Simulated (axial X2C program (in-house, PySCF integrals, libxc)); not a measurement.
Run report: HfCa, relativistic diatomic calculation

HfCa, single determinant with M_S = 1 and |Λ| = 0. Computed at this level: PW91, spin-free X2C-1e, Hf dyall-cv3z, Ca dyall-cv3z (cores contracted) (axial X2C program (in-house, PySCF integrals, libxc)).

**The program's output**
```
spin-free X2C-1e  PW91
basis functions 290  fitting functions 1256  grid points 5808
iter        total energy     max residual
   1     -15760.832778054     3.20e-01
   2     -15760.838175814     2.59e-02
   3     -15760.840940196     4.80e-02
   4     -15760.841638264     6.49e-03
   5     -15760.841753171     1.73e-02
   6     -15760.842030791     3.51e-03
   7     -15760.842052830     2.47e-03
   8     -15760.842061006     4.91e-04
   9     -15760.842063689     1.25e-03
  10     -15760.842065518     1.28e-04
  11     -15760.842066121     1.25e-04
  12     -15760.842067117     1.51e-04
  13     -15760.842067411     1.04e-04
  14     -15760.842067504     2.69e-05
  15     -15760.842067539     2.94e-05
  16     -15760.842067545     1.12e-05
converged
one-electron -22089.50820852  Coulomb 6448.60533450  exact exchange 0.00000000  xc functional -350.85288557  nuclear repulsion 230.91369204
```

**The points of the curve**

```tsv
R (Å)	E (hartree)	dipole (D; origin at the first atom, positive when the second is positive)	highest filled (eV)	lowest empty (eV)
3.102	−15760.842615	0.04	−3.29	−2.98
3.201	−15760.842624	0.16	−3.34	−2.99
3.300	−15760.842068	0.25	−3.39	−3.00
3.416	−15760.840883	0.33	−3.44	−3.00
3.531	−15760.839310	0.39	−3.43	−3.00
```

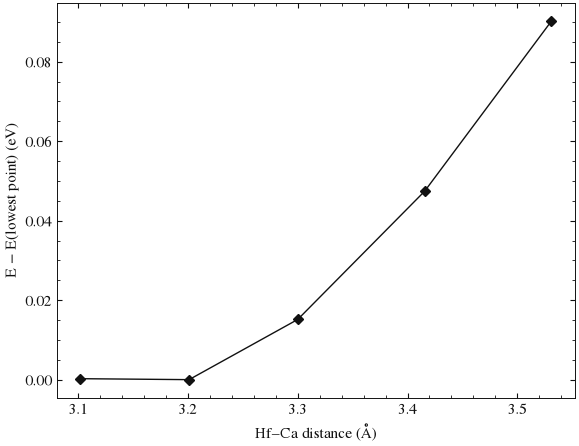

Fig. 1: Energy at 5 bond lengths, for one set of occupations held fixed; the line joins the points. The lowest point is at 3.20 Å; the points are too few or too rough near it for spectroscopic constants. The lowest point lies 0.78 eV below Hf + Ca.

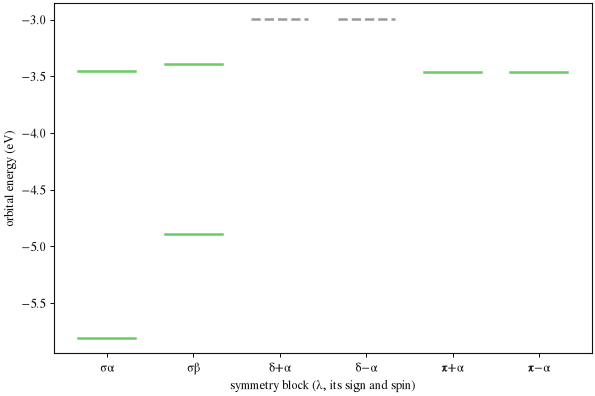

Fig. 2: Orbital energies near the frontier at 3.30 Å, filled (solid) and empty (dashed); a label such as π−α means λ = −1 and α spin. The highest filled orbital (σβ; 48 % Ca s, 18 % Hf p) lies at −3.39 eV, the lowest empty one (δ+α; 98 % Hf d) at −3.00 eV.

**Input**
```
{"zs": [72, 20], "q": 0, "bas": ["dyall-cv3z", "dyall-cv3z"], "levels": ["PBE0", "HF", "PW91"], "cc": true, "r0": 3.23, "thr": -1.0, "nmax": 90, "npts": 10, "nst": 2, "ntry": 6}
```

The line is the task of a batch: nuclear charges, charge, bases, the levels to run, a first guess of the distance and further settings. This report covers PW91 without spin-orbit coupling. The log is that of the reference distance 3.3 Å.

Launched within a batch (the task file carries these settings):
```bash
python <driver script> task.json out
```

**Key numbers**

- outcome: converged
- largest ⟨S²⟩ along the curve: 2.40
- hardware: 1 thread of INTEL XEON PLATINUM @ 2.30GHz (Emerald Rapids), 24 GiB of memory available, shared host
- wall time: 8.5 s
- peak memory: 0.76 GiB

**Remarks**

⟨S²⟩ reaches 2.40 where a pure state of this multiplicity has 2.00, so the determinant is spin-contaminated. To bear in mind: 5 of the 10 points asked for were kept.
